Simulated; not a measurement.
A series of calculations on BNH$_{5}$Cl$_{2}$F

## 1. Relaxation

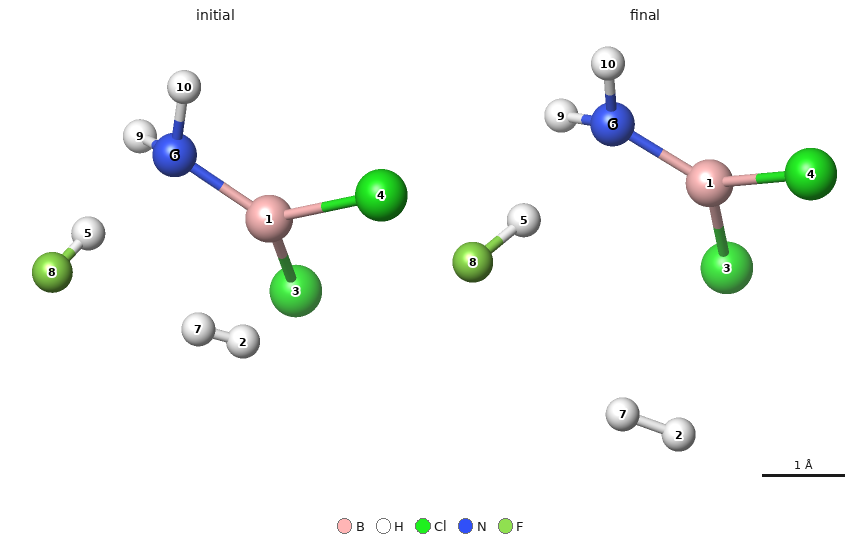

The structure of BNH5Cl2F (started from a transition state, displaced along its imaginary mode) before (left) and after (right) a relaxation, at one scale.

A ball-and-stick model, seen at a tilt.

All numbers below come from an electronic-structure code, RKS PBE0-D4/def2-TZVP.

Input
```yaml
crystal:
  periodic: [false, false, false]
  atoms:
    - {symbol: B, position_ang: [-0.752441, -0.088720, -0.483074]}
    - {symbol: H, position_ang: [0.321507, 1.204129, -0.958599]}
    - {symbol: Cl, position_ang: [-0.599907, -0.806646, -2.108753]}
    - {symbol: Cl, position_ang: [-2.060482, 1.097736, -0.235803]}
    - {symbol: H, position_ang: [1.261788, 0.079628, 0.847294]}
    - {symbol: N, position_ang: [-0.162890, -0.727769, 0.622790]}
    - {symbol: H, position_ang: [0.716443, 1.083020, -0.540387]}
    - {symbol: F, position_ang: [1.895392, 0.490728, 0.911958]}
    - {symbol: H, position_ang: [0.066246, -1.698607, 0.462535]}
    - {symbol: H, position_ang: [-0.685757, -0.633598, 1.481938]}
basis:
  gaussian: {orbitals: def2-TZVP}
hamiltonian: {xc: pbe0, dispersion: d4}
relax: {f_tol: 0.005, max_steps: 200}
```

Run as
```bash
dft run in.yaml --threads 8 --pin off --events-out ev --progress --plain --max-ram 19148MiB
```

Question: What changed between the two?

Answer: Over 14 accepted moves (16 points after the start) the energy falls by 284.9 kJ/mol. The largest force component goes from 17 to 0.0015 eV/Å. The line search rejected the trial steps at points 10, 12 of the run, counted from 0. The atom that moves furthest after the best rigid fit is H2 (1.25 Å). By element the largest moves are H 1.25 Å, B 0.52 Å, N 0.44 Å, Cl 0.31 Å, F 0.17 Å. Among the contacts that change: B1–H2 1.747 → 3.482 Å, H5–F8 0.758 → 0.937 Å, H2–H7 0.588 → 0.747 Å, B1–Cl3 1.784 → 1.750 Å. Bond angles that change, for instance: B1–N6–H9 114.0° → 120.1°, H9–N6–H10 110.0° → 114.0°, Cl3–B1–Cl4 117.2° → 120.5°. The run took 35 s on 8 threads of Arm Neoverse V1, with other jobs on the host.

## 2. Relaxation

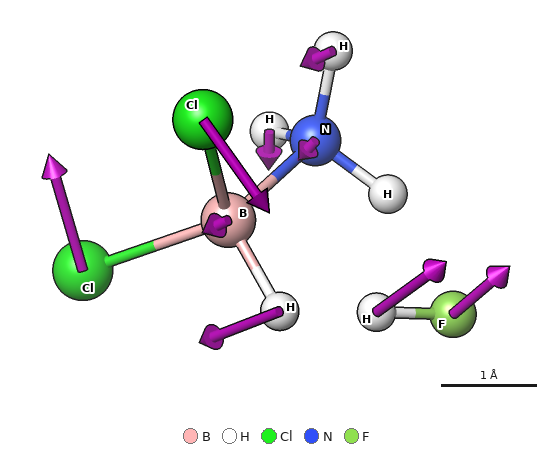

A relaxation of BNH$_{5}$Cl$_{2}$F (started from a transition state, displaced along its imaginary mode). The starting structure is drawn; purple arrows show the displacements, at their true length. The two geometries are superimposed by the best rigid fit.

The picture is a ball-and-stick view, seen at a tilt.

All numbers below come from RKS PBE0-D4/def2-TZVP. Set-up: force threshold 0.005 eV/Å; at most 200 steps.

Question: What did the optimiser do to the structure, and how much energy did it gain?

Answer: After 24 accepted moves (27 points after the start) the energy has fallen by 112.2 kJ/mol. The largest force component goes from 4.7 to 0.0012 eV/Å. The line search rejected the trial steps at points 7, 12, 21 of the run, counted from 0. The largest move after the best rigid fit is that of a Cl atom, 1.36 Å. By element the largest moves are Cl 1.36 Å, H 1.30 Å, F 1.02 Å, B 0.41 Å, N 0.34 Å. Among the contacts that change: Cl–H 3.182 → 2.052 Å, H–N 0.950 → 1.025 Å, F–H 0.904 → 0.948 Å, B–H 1.155 → 1.196 Å. Bond angles that change, for instance: B–N–H 99.2° → 110.5°, H–B–Cl 106.9° → 113.6°, H–N–H 114.2° → 108.6°. Among other motions, groups turn about B–N by about 65°.

## 3. Reaction

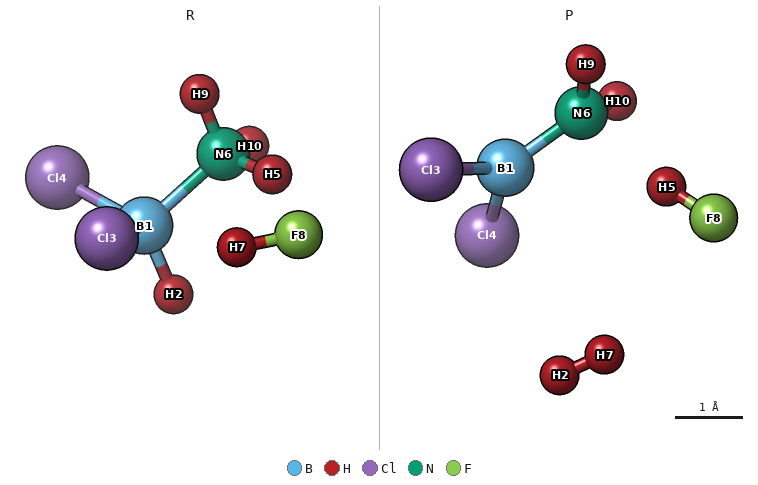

Reactant (R) and product (P) of one elementary step of BNH5Cl2F. Style: ball-and-stick. Shown at a tilt.

Stationary points at PBE0-D4/def2-TZVP, single-point energies with CCSD(T)/CBS, PBE-QIDH, r2SCAN0-D4 (def2-TZVPP where no basis is named). The energies are electronic, without zero-point or thermal terms, and both ends are the minima reached downhill from the saddle, with any fragments still in contact. CCSD(T)/CBS stands for a frozen-core estimate: MP2 correlation extrapolated from def2-TZVPP and def2-QZVPP, CCSD(T) minus MP2 from the smaller set.

R:
```xyz
10

B    -0.8323    0.4172   -0.4273
H    -0.7233    1.5838   -0.1877
Cl    0.2051   -0.0489   -1.9173
Cl   -2.5632   -0.1357   -0.5937
H     0.7912   -0.2078    0.8908
N    -0.2090   -0.4113    0.7925
H     1.9240    0.1949   -0.8239
F     2.4244    0.1899   -0.0189
H    -0.3223   -1.4103    0.6326
H    -0.6946   -0.1719    1.6527
```

P:
```xyz
10

B    -1.0942   -0.4511   -0.3787
H     0.8946    2.1763   -1.5032
Cl   -0.7537   -1.0265   -1.9957
Cl   -2.1855    0.8932   -0.1266
H     1.1108   -0.0602    0.8939
N    -0.4603   -1.0516    0.7235
H     1.3515    1.9604   -0.9529
F     1.9256    0.3704    1.0635
H     0.0032   -1.9411    0.6176
H    -0.7921   -0.8699    1.6585
```

**What is the transition state like, and how high is the barrier?**

Counted by bonded pieces, R holds BH₄NCl₂ + HF and P holds BH₂NCl₂ + HF + H₂. From R over the saddle to P, bonds form: H2–H7 (3.06 → 0.86 → 0.75 Å), H5–F8 (1.91 → 1.12 → 0.94 Å). Bonds break: B1–H2 (1.20 → 1.45 → 3.48 Å), H5–N6 (1.03 → 1.30 → 1.87 Å), H7–F8 (0.95 → 1.42 → 2.63 Å). The saddle has one imaginary mode, 1045i cm⁻¹. With CCSD(T)/CBS the barrier is 1.71 eV from R and 1.30 eV from P, and P lies 0.40 eV above R.

```csv
level,barrier from R (eV),barrier from P (eV),P less R (eV)
CCSD(T)/CBS,1.71,1.30,0.40
PBE-QIDH,1.64,1.16,0.48
r2SCAN0-D4,1.56,1.11,0.45
```

Against CCSD(T)/CBS, PBE-QIDH comes closest on the barrier from R (−0.06 eV) and r2SCAN0-D4 misses most (−0.15 eV).

Saddle geometry:

```xyz
10

B    -0.6383    0.0604   -0.5466
H     0.2788    1.1235   -0.9096
Cl   -0.6137   -0.8591   -2.0864
Cl   -2.0797    1.0692   -0.1954
H     1.0289   -0.0766    0.8479
N    -0.0950   -0.6998    0.6472
H     0.9090    1.0082   -0.3364
F     1.8402    0.6774    0.6837
H     0.0682   -1.6776    0.4375
H    -0.6985   -0.6257    1.4579
```

The saddle point in the same view, with dashed sticks for the bonds that form or break:

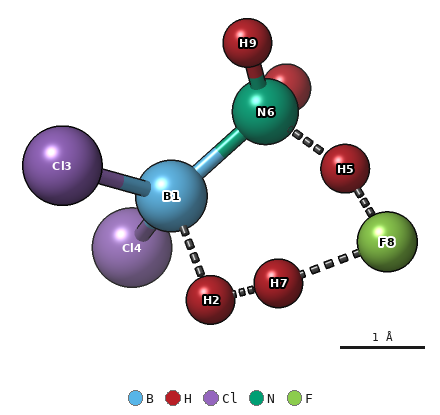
